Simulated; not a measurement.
**Run report: ScRe$_{2}$, geometry relaxation (part 1 of 2)**

ScRe$_{2}$ (6 atoms in the cell), computed with DFT PBE, scalar-relativistic, plane waves, PAW, no spin polarisation.

The structure was made by swapping elements on the sites of another compound; it need not be a known phase. It belongs to a series of runs on one base structure; here: marcasite type (Pnnm, No. 58). Figures and captions count atoms from 1; the log counts them from 0 in places.

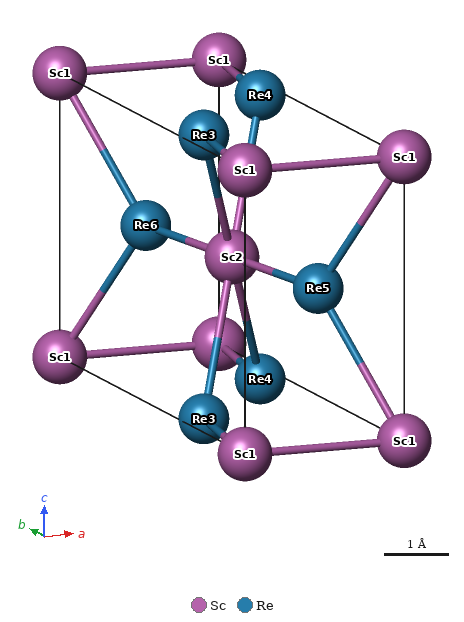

**Figure 1.** The starting structure (ball-and-stick view of the cell of the calculation, seen slightly off an axis; atoms are numbered from 1 in the order of the input). Near neighbours in the crystal (not all of them lie inside the picture): Sc has 6 Re at 2.74 to 2.78 Å and 2 Sc at 2.71 Å; Re has 3 Re at 2.59 to 2.71 Å and 3 Sc at 2.74 to 2.78 Å.

**Input**
```yaml
crystal:
  lattice:
    - [2.7100449794, 0.0, 0.0]
    - [0.0, 7.8977686202, 0.0]
    - [0.0, 0.0, 4.5877189618]
  atoms:
    - { symbol: Sc, position: [0.0, 0.0, 0.0] }
    - { symbol: Sc, position: [0.5, 0.5, 0.5] }
    - { symbol: Re, position: [0.1415637567, 0.3436783879, 0.0] }
    - { symbol: Re, position: [0.8584362433, 0.6563216121, 0.0] }
    - { symbol: Re, position: [0.6415637567, 0.1563216121, 0.5] }
    - { symbol: Re, position: [0.3584362433, 0.8436783879, 0.5] }
basis:
  ecutwfc: 420
kpoints:
  mp_grid: { grid: [6, 2, 4] }
hamiltonian:
  xc: pbe
scf:
  occupations: { method: gaussian, width: 0.1 }
  lower_state_search: "off"
output:
  forces: true
  stress: true
  eigenvalues: true
relax:
  adjacent_minimum: "off"
  f_tol: 0.04
  max_steps: 70
  cell: { stress_tol: 0.4 }
```

Run on 1 thread of Arm Neoverse V2, 24 GiB of memory available, shared host.

Launch command:
```bash
dft run input.yaml --threads 1 --pin off --max-ram 2560MiB --backend cpu --events-out ev --progress --plain --runs-dir out
```

**What the program printed**
```
Engine: dft, aarch64-unknown-linux-gnu
Pseudopotentials: kind: paw
Pseudopotential: Sc, paw, valence charge 11, recommended cutoff 420 eV (normal), Sc.paw
Pseudopotential: Re, paw, valence charge 15, recommended cutoff 420 eV (normal), Re.paw
Functional definition: PBE
  parameter kappa = 0.804
  parameter beta = 0.06672455060314922
  exchange = pbe_x(kappa = kappa, mu = beta*pi^2/3)
  correlation = pbe_c(beta = beta)
Crystal: 6 atoms, lattice volume = 98.192 Å³
Basis set: ecut = 420 eV, 1921 PW (Γ), exchange–correlation on 40×108×64 points (8 copies of the dense FFT grid, shifted against one another)
Bands: 50, of which v1, the nominal top of the filled ones, is band 41 counted from 1 (40 counted from 0)
Symmetry: 8 space group operations
Space group: Pnnm (ITA 58), of the structure as read, at distance tolerance 4.6e-5 Å
k-points: 24 of 48
Non-local potential: Sc, projectors of the file, l = 0: 3, l = 1: 2, l = 2: 3, l = 3: 1
Non-local potential: Re, projectors of the file, l = 0: 3, l = 1: 2, l = 2: 2, l = 3: 1
PAW form: soft (Blöchl's): semilocal exchange-correlation on the pseudo side does not see the compensation charge
PAW one-centre angular grid: Sc, 590 points (default); XC on 64 Gauss nodes
PAW one-centre angular grid: Re, 590 points (default); XC on 64 Gauss nodes
Initial density: superposition of atomic densities (neutral atoms: chi_scale 0, normalization atom), corrected by the library's trained network
Initial wavefunctions: pseudopotential atomic-orbital guess
Functional: x = pbe(κ = 0.804, μ = 0.2195149727645171), c = pbe(β = 0.06672455060314922)
SCF iter   1: F=—  HF=-47742.619931 eV  |F-HF|=—  |Δ(HF+E_count)|=         —  Δρ=7.44e-3  dr2=4.79e-2  ethr=1.77e-3  ⟨swp⟩=4.1  Hψ=3776  notcnv=0
preconditioner: auto → Kerker (q_TF=auto, 2.648 Å⁻¹)  [metal: Δε(μ)=0.014 eV  Ē_g=4.425 eV  σ=0.100 eV  W_gap=0.08  n_scr=22 (ndim 8)  ℏωp=21.9 eV  f_vac=0.000  D(μ)=5.72/eV (n_scr^D=62)]
SCF iter   2: F=—  HF=-47742.615941 eV  |F-HF|=—  |Δ(HF+E_count)|=   3.99e-3  Δρ=4.10e-3  dr2=1.49e-2  ethr=5.84e-5  ⟨swp⟩=1.2  Hψ=1407  notcnv=0
SCF iter   3: F=—  HF=-47742.613977 eV  |F-HF|=—  |Δ(HF+E_count)|=   1.96e-3  Δρ=5.42e-4  dr2=2.26e-4  ethr=1.82e-5  ⟨swp⟩=2.2  Hψ=1494  notcnv=0
SCF iter   4: F=—  HF=-47742.613953 eV  |F-HF|=—  |Δ(HF+E_count)|=   2.45e-5  Δρ=8.91e-5  dr2=7.08e-6  ethr=2.76e-7  ⟨swp⟩=2.3  Hψ=1667  notcnv=0
SCF iter   5: F=—  HF=-47742.613861 eV  |F-HF|=—  |Δ(HF+E_count)|=   9.14e-5  Δρ=2.56e-5  dr2=4.18e-7  ethr=8.63e-9  ⟨swp⟩=2.5  Hψ=1852  notcnv=0
SCF iter   6: F=-47742.613861 eV  HF=-47742.613861 eV  |F-HF|=4.37e-10  |Δ(HF+E_count)|=   4.93e-8  Δρ=3.73e-6  dr2=1.02e-8  ethr=1.22e-10  ⟨swp⟩=8.3  Hψ=4376  notcnv=0
SCF 1 converged in 6 iterations: F = -47742.613861 eV  dr2 = 1.02e-8
  greatest PAW one-centre occupation: 1.000 electrons in one spin orbital (limit 2), on the Re atom at site 5 (counted from 0), in its partial waves of l = 0
relax step   1: F+E_penalty+E_count = -47742.61386145 eV  Δ(F+E_penalty+E_count) = +0.000e0 eV  max|allowed force component| = 1.401e-1 eV/Å  Δτ_max = 0.0000 Å  P = -0.183 GPa  Ω = 98.192 Å³  (6 SCF iters, dr2 threshold 1.00e-7 eV, accepted)
Crystal: 6 atoms, lattice volume = 97.622 Å³
Basis set: ecut = 420 eV, 1925 PW (Γ), exchange–correlation on 40×108×64 points (8 copies of the dense FFT grid, shifted against one another)
Initial density: handed on by an earlier stage of this run
Initial wavefunctions: those handed on with the density
iter 1 solved again at ethr=4.72e-5 eV; its pass at ethr=3.10e-3 eV (dr2=3.87e-2 eV) is discarded
SCF iter   1: F=—  HF=-47742.648224 eV  |F-HF|=—  |Δ(HF+E_count)|=         —  Δρ=9.28e-3  dr2=3.91e-2  ethr=4.72e-5  ⟨swp⟩=1.0  Hψ=5433  notcnv=0
preconditioner: auto → Kerker (q_TF=auto, 2.650 Å⁻¹)  [metal: Δε(μ)=0.050 eV  Ē_g=4.459 eV  σ=0.100 eV  W_gap=0.27  n_scr=22 (ndim 8)  ℏωp=21.9 eV  f_vac=0.000  D(μ)=5.65/eV (n_scr^D=62)]
SCF iter   2: F=—  HF=-47742.641808 eV  |F-HF|=—  |Δ(HF+E_count)|=   6.42e-3  Δρ=5.39e-3  dr2=1.48e-2  ethr=4.72e-5  ⟨swp⟩=1.0  Hψ=1200  notcnv=0
SCF iter   3: F=—  HF=-47742.638230 eV  |F-HF|=—  |Δ(HF+E_count)|=   3.58e-3  Δρ=4.97e-4  dr2=1.35e-4  ethr=1.80e-5  ⟨swp⟩=2.2  Hψ=1873  notcnv=0
SCF iter   4: F=—  HF=-47742.638122 eV  |F-HF|=—  |Δ(HF+E_count)|=   1.09e-4  Δρ=6.01e-5  dr2=2.58e-6  ethr=1.65e-7  ⟨swp⟩=2.0  Hψ=1605  notcnv=0
iter 5 did not close the SCF: its close was put off for the readings that it lacked (scf_convergence_deferred on its scf_iter line)
SCF iter   5: F=-47742.638121 eV  HF=-47742.638121 eV  |F-HF|=1.19e-7  |Δ(HF+E_count)|=   2.18e-7  Δρ=1.37e-5  dr2=2.44e-7  ethr=3.14e-9  ⟨swp⟩=2.3  Hψ=1696  notcnv=0
SCF iter   6: F=-47742.638121 eV  HF=-47742.638121 eV  |F-HF|=4.29e-10  |Δ(HF+E_count)|=   5.01e-8  Δρ=2.61e-6  dr2=4.65e-9  ethr=2.98e-10  ⟨swp⟩=2.5  Hψ=3871  notcnv=0
the search or the solves at the SCF's close seem to have found levels that the self-consistency loop had missed (the run counts 1). By its estimate they hold under 1e-12 electrons; where the run keeps them, the occupations were computed again with them
SCF 2 converged in 6 iterations: F = -47742.638121 eV  dr2 = 4.65e-9
relax step   2: F+E_penalty+E_count = -47742.63812132 eV  Δ(F+E_penalty+E_count) = -2.426e-2 eV  max|allowed force component| = 2.097e-2 eV/Å  Δτ_max = 0.0663 Å  P = +1.135 GPa  Ω = 97.622 Å³  energy of the carried Pulay correction = +3.954e-4 eV  (6 SCF iters, dr2 threshold 6.00e-7 eV, accepted)
Crystal: 6 atoms, lattice volume = 98.919 Å³
Basis set: ecut = 420 eV, 1933 PW (Γ), exchange–correlation on 40×108×64 points (8 copies of the dense FFT grid, shifted against one another)
iter 1 solved again at ethr=1.20e-5 eV; its pass at ethr=3.10e-3 eV (dr2=9.86e-3 eV) is discarded
SCF iter   1: F=—  HF=-47742.637243 eV  |F-HF|=—  |Δ(HF+E_count)|=         —  Δρ=2.14e-3  dr2=1.03e-2  ethr=1.20e-5  ⟨swp⟩=1.1  Hψ=5474  notcnv=0
preconditioner: auto → Kerker (q_TF=auto, 2.644 Å⁻¹)  [metal: Δε(μ)=0.048 eV  Ē_g=4.408 eV  σ=0.100 eV  W_gap=0.26  n_scr=22 (ndim 8)  ℏωp=21.8 eV  f_vac=0.000  D(μ)=5.47/eV (n_scr^D=56)]
SCF iter   2: F=—  HF=-47742.636171 eV  |F-HF|=—  |Δ(HF+E_count)|=   1.07e-3  Δρ=1.04e-3  dr2=2.48e-3  ethr=1.20e-5  ⟨swp⟩=1.4  Hψ=1215  notcnv=0
SCF iter   3: F=—  HF=-47742.635805 eV  |F-HF|=—  |Δ(HF+E_count)|=   3.66e-4  Δρ=1.56e-4  dr2=2.63e-5  ethr=3.02e-6  ⟨swp⟩=2.0  Hψ=1420  notcnv=0
SCF iter   4: F=—  HF=-47742.635710 eV  |F-HF|=—  |Δ(HF+E_count)|=   9.46e-5  Δρ=2.69e-5  dr2=5.01e-7  ethr=3.21e-8  ⟨swp⟩=2.0  Hψ=1576  notcnv=0
iter 5 did not close the SCF: its close was put off for the readings that it lacked (scf_convergence_deferred on its scf_iter line)
SCF iter   5: F=-47742.635710 eV  HF=-47742.635710 eV  |F-HF|=5.22e-9  |Δ(HF+E_count)|=   1.32e-8  Δρ=5.28e-6  dr2=2.37e-8  ethr=6.11e-10  ⟨swp⟩=2.2  Hψ=1758  notcnv=0
SCF iter   6: F=-47742.635710 eV  HF=-47742.635710 eV  |F-HF|=3.78e-10  |Δ(HF+E_count)|=  7.86e-10  Δρ=1.30e-6  dr2=1.65e-9  ethr=2.89e-11  ⟨swp⟩=1.4  Hψ=3174  notcnv=0
the search or the solves at the SCF's close seem to have found levels that the self-consistency loop had missed (the run counts 1). By its estimate they hold under 1e-12 electrons; where the run keeps them, the occupations were computed again with them
SCF 3 converged in 6 iterations: F = -47742.635710 eV  dr2 = 1.65e-9
relax step   3: F+E_penalty+E_count = -47742.63570995 eV  Δ(F+E_penalty+E_count) = +2.411e-3 eV  max|allowed force component| = 1.032e-1 eV/Å  Δτ_max = 0.0024 Å  P = -1.603 GPa  Ω = 98.919 Å³  energy of the carried Pulay correction = -4.999e-4 eV  (6 SCF iters, dr2 threshold 6.00e-7 eV, rejected (line search))
Crystal: 6 atoms, lattice volume = 98.216 Å³
iter 1 solved again at ethr=4.89e-6 eV; its pass at ethr=3.10e-3 eV (dr2=4.01e-3 eV) is discarded
SCF iter   1: F=—  HF=-47742.641530 eV  |F-HF|=—  |Δ(HF+E_count)|=         —  Δρ=1.54e-3  dr2=4.06e-3  ethr=4.89e-6  ⟨swp⟩=2.4  Hψ=4996  notcnv=0
preconditioner: auto → Kerker (q_TF=auto, 2.647 Å⁻¹)  [metal: Δε(μ)=0.019 eV  Ē_g=4.433 eV  σ=0.100 eV  W_gap=0.10  n_scr=22 (ndim 8)  ℏωp=21.8 eV  f_vac=0.000  D(μ)=5.19/eV (n_scr^D=48)]
SCF iter   2: F=—  HF=-47742.641069 eV  |F-HF|=—  |Δ(HF+E_count)|=   4.61e-4  Δρ=7.96e-4  dr2=1.03e-3  ethr=4.89e-6  ⟨swp⟩=1.2  Hψ=1210  notcnv=0
SCF iter   3: F=—  HF=-47742.640878 eV  |F-HF|=—  |Δ(HF+E_count)|=   1.90e-4  Δρ=1.24e-4  dr2=2.31e-5  ethr=1.26e-6  ⟨swp⟩=2.0  Hψ=1421  notcnv=0
SCF iter   4: F=—  HF=-47742.640772 eV  |F-HF|=—  |Δ(HF+E_count)|=   1.07e-4  Δρ=2.60e-5  dr2=6.77e-7  ethr=2.81e-8  ⟨swp⟩=2.0  Hψ=1560  notcnv=0
SCF iter   5: F=—  HF=-47742.640771 eV  |F-HF|=—  |Δ(HF+E_count)|=   8.63e-7  Δρ=5.00e-6  dr2=2.54e-8  ethr=8.26e-10  ⟨swp⟩=2.0  Hψ=1677  notcnv=0
SCF iter   6: F=-47742.640771 eV  HF=-47742.640771 eV  |F-HF|=5.24e-10  |Δ(HF+E_count)|=   4.41e-9  Δρ=1.46e-6  dr2=1.92e-9  ethr=4.68e-12  ⟨swp⟩=4.3  Hψ=3856  notcnv=0
SCF 4 converged in 6 iterations: F = -47742.640771 eV  dr2 = 1.92e-9
relax step   4: F+E_penalty+E_count = -47742.64077076 eV  Δ(F+E_penalty+E_count) = -2.649e-3 eV  max|allowed force component| = 4.703e-2 eV/Å  Δτ_max = 0.0087 Å  P = -0.117 GPa  Ω = 98.216 Å³  energy of the carried Pulay correction = -1.625e-5 eV  (6 SCF iters, accepted)
Crystal: 6 atoms, lattice volume = 98.248 Å³
iter 1 solved again at ethr=5.20e-8 eV; its pass at ethr=3.10e-3 eV (dr2=4.27e-5 eV) is discarded
SCF iter   1: F=—  HF=-47742.641102 eV  |F-HF|=—  |Δ(HF+E_count)|=         —  Δρ=2.34e-4  dr2=4.39e-5  ethr=5.20e-8  ⟨swp⟩=2.0  Hψ=4499  notcnv=0
preconditioner: auto → Kerker (q_TF=auto, 2.647 Å⁻¹)  [metal: Δε(μ)=0.020 eV  Ē_g=4.435 eV  σ=0.100 eV  W_gap=0.11  n_scr=22 (ndim 8)  ℏωp=21.8 eV  f_vac=0.000  D(μ)=5.17/eV (n_scr^D=48)]
SCF iter   2: F=—  HF=-47742.640999 eV  |F-HF|=—  |Δ(HF+E_count)|=   1.03e-4  Δρ=1.32e-4  dr2=1.47e-5  ethr=5.20e-8  ⟨swp⟩=1.0  Hψ=1200  notcnv=0
SCF iter   3: F=—  HF=-47742.640996 eV  |F-HF|=—  |Δ(HF+E_count)|=   2.95e-6  Δρ=1.49e-5  dr2=2.96e-7  ethr=1.80e-8  ⟨swp⟩=2.0  Hψ=1586  notcnv=0
iter 4 did not close the SCF: its close was put off for the readings that it lacked (scf_convergence_deferred on its scf_iter line)
SCF iter   4: F=-47742.640996 eV  HF=-47742.640996 eV  |F-HF|=2.34e-9  |Δ(HF+E_count)|=   6.21e-8  Δρ=2.80e-6  dr2=6.18e-9  ethr=3.61e-10  ⟨swp⟩=2.0  Hψ=1597  notcnv=0
iter 5 did not close the SCF: its close was put off for the readings that it lacked (scf_convergence_deferred on its scf_iter line)
SCF iter   5: F=-47742.640996 eV  HF=-47742.640996 eV  |F-HF|=1.38e-10  |Δ(HF+E_count)|=  9.24e-10  Δρ=6.85e-7  dr2=4.32e-10  ethr=7.54e-12  ⟨swp⟩=2.0  Hψ=1629  notcnv=0
SCF iter   6: F=-47742.640996 eV  HF=-47742.640996 eV  |F-HF|=0.00e0  |Δ(HF+E_count)|=  3.64e-11  Δρ=1.39e-7  dr2=1.80e-11  ethr=1.00e-12  ⟨swp⟩=1.0  Hψ=2518  notcnv=0
SCF 5 converged in 6 iterations: F = -47742.640996 eV  dr2 = 1.80e-11
relax step   5: F+E_penalty+E_count = -47742.64099557 eV  Δ(F+E_penalty+E_count) = -2.248e-4 eV  max|allowed force component| = 4.360e-2 eV/Å  Δτ_max = 0.0015 Å  P = -0.129 GPa  Ω = 98.248 Å³  energy of the carried Pulay correction = -3.872e-5 eV  (6 SCF iters, dr2 threshold 1.38e-7 eV, accepted)
Crystal: 6 atoms, lattice volume = 98.408 Å³
iter 1 solved again at ethr=2.93e-6 eV; its pass at ethr=3.10e-3 eV (dr2=2.40e-3 eV) is discarded
SCF iter   1: F=—  HF=-47742.642261 eV  |F-HF|=—  |Δ(HF+E_count)|=         —  Δρ=1.70e-3  dr2=2.45e-3  ethr=2.93e-6  ⟨swp⟩=2.0  Hψ=4584  notcnv=0
preconditioner: auto → Kerker (q_TF=auto, 2.647 Å⁻¹)  [metal: Δε(μ)=0.029 eV  Ē_g=4.442 eV  σ=0.100 eV  W_gap=0.16  n_scr=22 (ndim 8)  ℏωp=21.8 eV  f_vac=0.000  D(μ)=4.62/eV (n_scr^D=48)]
SCF iter   2: F=—  HF=-47742.641924 eV  |F-HF|=—  |Δ(HF+E_count)|=   3.37e-4  Δρ=9.60e-4  dr2=9.07e-4  ethr=2.93e-6  ⟨swp⟩=1.0  Hψ=1200  notcnv=0
SCF iter   3: F=—  HF=-47742.641713 eV  |F-HF|=—  |Δ(HF+E_count)|=   2.10e-4  Δρ=1.13e-4  dr2=1.77e-5  ethr=1.11e-6  ⟨swp⟩=2.0  Hψ=1597  notcnv=0
SCF iter   4: F=—  HF=-47742.641614 eV  |F-HF|=—  |Δ(HF+E_count)|=   9.96e-5  Δρ=2.16e-5  dr2=3.64e-7  ethr=2.16e-8  ⟨swp⟩=2.0  Hψ=1605  notcnv=0
iter 5 did not close the SCF: its close was put off for the readings that it lacked (scf_convergence_deferred on its scf_iter line)
SCF iter   5: F=-47742.641614 eV  HF=-47742.641614 eV  |F-HF|=6.45e-9  |Δ(HF+E_count)|=   4.10e-8  Δρ=4.76e-6  dr2=2.08e-8  ethr=4.44e-10  ⟨swp⟩=2.0  Hψ=1620  notcnv=0
SCF iter   6: F=-47742.641614 eV  HF=-47742.641614 eV  |F-HF|=2.62e-10  |Δ(HF+E_count)|=   2.20e-9  Δρ=9.82e-7  dr2=8.41e-10  ethr=2.53e-11  ⟨swp⟩=1.9  Hψ=3440  notcnv=0
SCF 6 converged in 6 iterations: F = -47742.641614 eV  dr2 = 8.41e-10
relax step   6: F+E_penalty+E_count = -47742.64161372 eV  Δ(F+E_penalty+E_count) = -6.182e-4 eV  max|allowed force component| = 1.087e-2 eV/Å  Δτ_max = 0.0102 Å  P = -0.009 GPa  Ω = 98.408 Å³  energy of the carried Pulay correction = -1.487e-4 eV  (6 SCF iters, dr2 threshold 1.19e-7 eV, accepted)
Initial wavefunctions: pseudopotential atomic-orbital guess (no wavefunctions were taken with the density)
iter 1 solved again at ethr=8.58e-8 eV; its pass at ethr=3.10e-3 eV (dr2=7.04e-5 eV) is discarded
SCF iter   1: F=—  HF=-47742.641966 eV  |F-HF|=—  |Δ(HF+E_count)|=         —  Δρ=3.64e-5  dr2=1.24e-7  ethr=8.58e-8  ⟨swp⟩=3.0  Hψ=6677  notcnv=0
preconditioner: auto → Kerker (q_TF=auto, 2.647 Å⁻¹)  [metal: Δε(μ)=0.034 eV  Ē_g=4.442 eV  σ=0.100 eV  W_gap=0.19  n_scr=22 (ndim 8)  ℏωp=21.8 eV  f_vac=0.000  D(μ)=4.64/eV (n_scr^D=48)]
SCF iter   2: F=—  HF=-47742.641867 eV  |F-HF|=—  |Δ(HF+E_count)|=   9.85e-5  Δρ=1.89e-5  dr2=3.30e-8  ethr=1.51e-10  ⟨swp⟩=2.0  Hψ=2089  notcnv=0
iter 3 did not close the SCF: its close was put off for the readings that it lacked (scf_convergence_deferred on its scf_iter line)
SCF iter   3: F=-47742.641868 eV  HF=-47742.641868 eV  |F-HF|=3.06e-10  |Δ(HF+E_count)|=   2.21e-7  Δρ=1.11e-6  dr2=2.65e-10  ethr=4.02e-11  ⟨swp⟩=2.0  Hψ=2161  notcnv=0
iter 4 did not close the SCF: its close was put off for the readings that it lacked (scf_convergence_deferred on its scf_iter line)
SCF iter   4: F=-47742.641868 eV  HF=-47742.641868 eV  |F-HF|=7.28e-12  |Δ(HF+E_count)|=  3.20e-10  Δρ=2.88e-7  dr2=2.93e-11  ethr=1.00e-12  ⟨swp⟩=1.1  Hψ=1204  notcnv=0
iter 5 did not close the SCF: its close was put off for the readings that it lacked (scf_convergence_deferred on its scf_iter line)
SCF iter   5: F=-47742.641868 eV  HF=-47742.641868 eV  |F-HF|=1.46e-11  |Δ(HF+E_count)|=    0.00e0  Δρ=3.78e-8  dr2=1.36e-12  ethr=1.00e-12  ⟨swp⟩=1.0  Hψ=1200  notcnv=0
iter 6 did not close the SCF: its close was put off for the readings that it lacked (scf_convergence_deferred on its scf_iter line)
SCF iter   6: F=-47742.641868 eV  HF=-47742.641868 eV  |F-HF|=0.00e0  |Δ(HF+E_count)|=    0.00e0  Δρ=8.78e-9  dr2=1.06e-13  ethr=1.00e-12  ⟨swp⟩=1.0  Hψ=1200  notcnv=0
SCF iter   7: F=-47742.641868 eV  HF=-47742.641868 eV  |F-HF|=2.18e-11  |Δ(HF+E_count)|=  7.28e-12  Δρ=2.09e-9  dr2=5.07e-15  ethr=1.00e-12  ⟨swp⟩=1.2  Hψ=2542  notcnv=0
SCF 7 converged in 7 iterations: F = -47742.641868 eV  dr2 = 5.07e-15
relax step   7: F+E_penalty+E_count = -47742.64186764 eV  Δ(F+E_penalty+E_count) = -2.539e-4 eV  max|allowed force component| = 1.087e-2 eV/Å  Δτ_max = 0.0000 Å  P = -0.009 GPa  Ω = 98.408 Å³  stress off target by 9.84e-2 GPa  SCF on the basis re-selected at this cell (its energy is not comparable with the rows above)  (7 SCF iters)
```

Timing: the PBE cell relaxation behind this (6 atoms in its input) needed 36 s (wall time) on one thread of Arm Neoverse V2. The machine was shared, so the time is rough. The program was a development build.
